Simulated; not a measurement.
# Calculations on Si2H5ClF2

### Relaxation

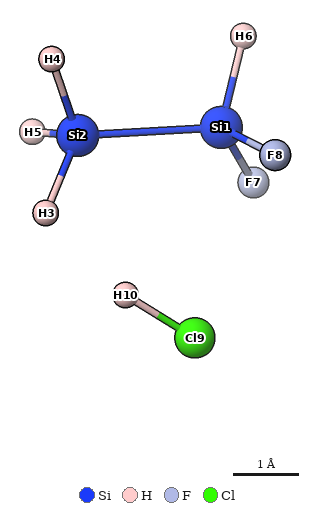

Starting structure of Si$_{2}$H$_{5}$ClF$_{2}$. Style: ball-and-stick. Shown at a tilt.

The run was meant to prepare an end point of a later path (reaction) calculation, from a guessed geometry; whether the relaxed structure still is that end point isn't judged here.

Method: RKS PBE0-D4/6-31G* in the program.

The input:
```yaml
crystal:
  periodic: [false, false, false]
  atoms:
    - { symbol: Si, position_ang: [0.178039, 0.009235, 0.15711] }
    - { symbol: Si, position_ang: [0.187268, 0.023276, 2.414466] }
    - { symbol: H, position_ang: [-1.081691, -0.395051, 3.08912] }
    - { symbol: H, position_ang: [1.237907, -0.931881, 2.870912] }
    - { symbol: H, position_ang: [0.538916, 1.387436, 2.900461] }
    - { symbol: H, position_ang: [1.590798, -0.023314, -0.308328] }
    - { symbol: F, position_ang: [-0.477792, 1.322135, -0.480936] }
    - { symbol: F, position_ang: [-0.547368, -1.287457, -0.441257] }
    - { symbol: Cl, position_ang: [-3.088174, 0.144627, 0.838007] }
    - { symbol: H, position_ang: [-2.418902, -0.237105, 1.927245] }
basis:
  gaussian: { orbitals: "6-31G*" }
hamiltonian:
  xc: pbe0
  dispersion: d4
relax:
  f_tol: 0.03
  max_steps: 50
```

Launched with:
```bash
dft run input.yaml --threads 2 --pin off --max-ram 3072MiB --backend cpu --events-out ev --progress --plain --runs-dir out
```

### What does the optimiser find from here?

The energy falls by 26.1 kJ/mol in 38 accepted moves (45 points after the start). Largest force component: 1.2 eV/Å at the start, 0.028 eV/Å at the end. The line search rejected the trial steps at points 4, 10, 14, 20, 22, 32, 44 of the run, counted from 0. The forces were under the threshold at step 21 (counted from 0), but the run went on from there. The largest move after the best rigid fit is that of H10, 1.87 Å. By element the largest moves are H 1.87 Å, F 1.15 Å, Cl 0.86 Å, Si 0.37 Å. Among the contacts that change: Si1–Si2 2.257 → 2.335 Å, Cl9–H10 1.334 → 1.284 Å, Si2–H3 1.497 → 1.487 Å, Si1–F7 1.600 → 1.607 Å. Among the angles between lasting bonds that change: Si2–Si1–H6 108.0° → 113.5°, Si1–Si2–H3 116.5° → 112.2°, Si2–Si1–F8 112.4° → 109.1°.

The structure at the end:

```xyz
10

Si    0.4745   -0.1648    0.0280
Si    0.2937   -0.2365    2.3548
H    -0.7887   -1.1510    2.8053
H     1.5965   -0.7365    2.8830
H     0.0631    1.1332    2.8900
H     1.6893    0.5498   -0.4506
F    -0.7925    0.5455   -0.6604
F     0.5362   -1.6672   -0.5402
Cl   -3.0953    0.8625    1.3117
H    -3.8577    0.8769    2.3452
```

The end point in the same view:

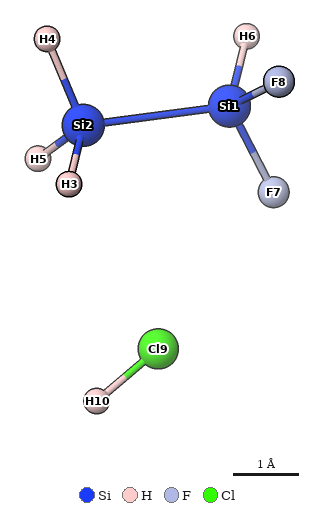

### Relaxation

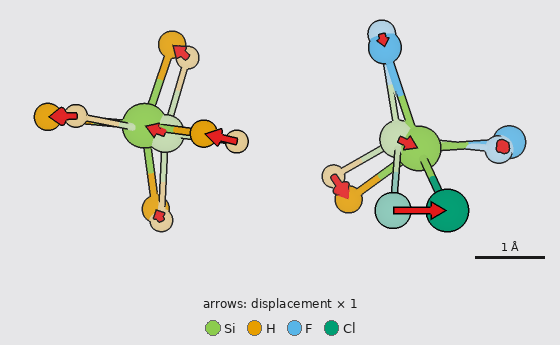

A relaxation of Si2H5ClF2. The starting structure is drawn faded, the final one solid; red arrows show the displacements, at their true length. The two geometries are superimposed by the best rigid fit.

The picture is a ball-and-stick view, seen from a free direction.

The run was meant to prepare an end point of a later path (reaction) calculation, from a guessed geometry; whether the relaxed structure still is that end point isn't judged here.

The calculation used an electronic-structure code, RKS PBE0-D4/6-31G*. Settings: no spin polarisation; force threshold 0.03 eV/Å; at most 50 steps.

Q: Atoms of which element are displaced furthest, and by how much?

A: Chlorine: up to 0.80 Å, against 0.52 Å for hydrogen.

Q: Describe the change and its energy.

A: The energy falls by 4.37 kcal/mol in 13 accepted moves (14 points after the start). The largest force component goes from 1.1 to 0.023 eV/Å. The line search rejected the trial step at point 7 of the run, counted from 0. The forces were under the threshold at step 5 (counted from 0), but the run went on from there. The largest move after the best rigid fit is that of the Cl atom, 0.80 Å. Largest moves by element: Cl 0.80 Å, H 0.52 Å, Si 0.33 Å, F 0.30 Å. Some distances before and after: Si–Si 3.430 → 4.037 Å, Cl–Si 2.094 → 2.029 Å, H–Si 1.472 → 1.488 Å.

Limits of the set-up: the start holds two separate molecules, 2.6 Å apart at their closest, whose relative position is a soft coordinate.

### Path

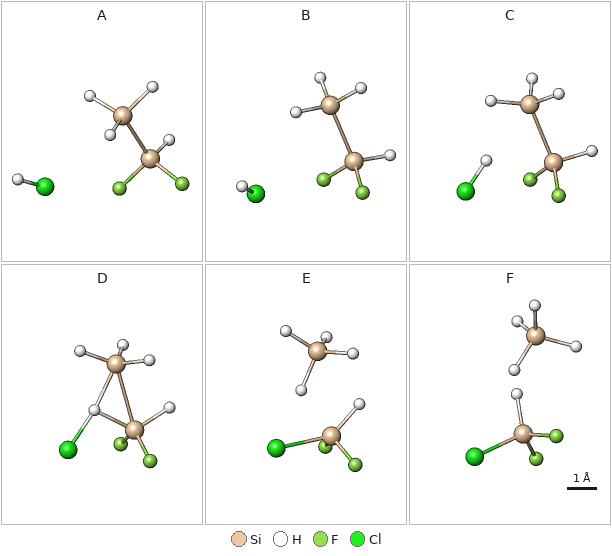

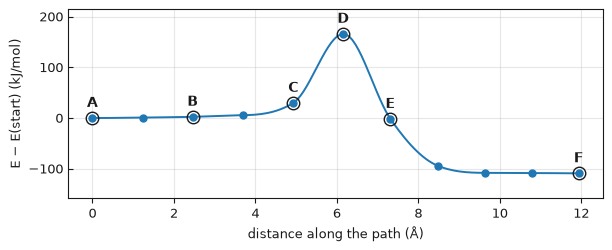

A nudged-elastic-band calculation for Si2H5ClF2, made up at the start of Si2H4F2 and HCl. Images are numbered from 0 (start) to 10 (end). Frames A to F are images 0, 2, 4, 5, 6, 10. The picture is a ball-and-stick view, seen at a tilt.

The calculation used an electronic-structure code, RKS PBE0-D4/6-31G*. Run with 9 movable images; climbing image; force threshold 0.03 eV/Å; iteration limit 30; starting path through a guess of the saddle point.

> Describe the mechanism and the energy profile.

Forward barrier 166.0 kJ/mol, backward barrier 275.1 kJ/mol, with image 5 at the top; the reaction energy is −109.2 kJ/mol. Breaking: Cl–H (1.28 → 3.78 Å), Si–Si (2.33 → 4.04 Å). Forming: Cl–Si (3.93 → 2.03 Å), H–Si (4.30 → 1.49 Å). The band converged in 21 iterations. The largest component of the band force went from 36 to 0.025 eV/Å. The climbing image converged on the top of the path. Its vibrational analysis gives one imaginary mode (914i cm⁻¹), as a transition state must have.

Limits of the set-up: the start holds two separate molecules, 3.0 Å apart at their closest, whose relative position is a soft coordinate.

Cost: 11 min on 2 threads of Intel(R) Xeon(R) Platinum 8175M CPU @ 2.50GHz (Skylake/Cascade Lake) (shared host), peak memory 0.28 GiB.
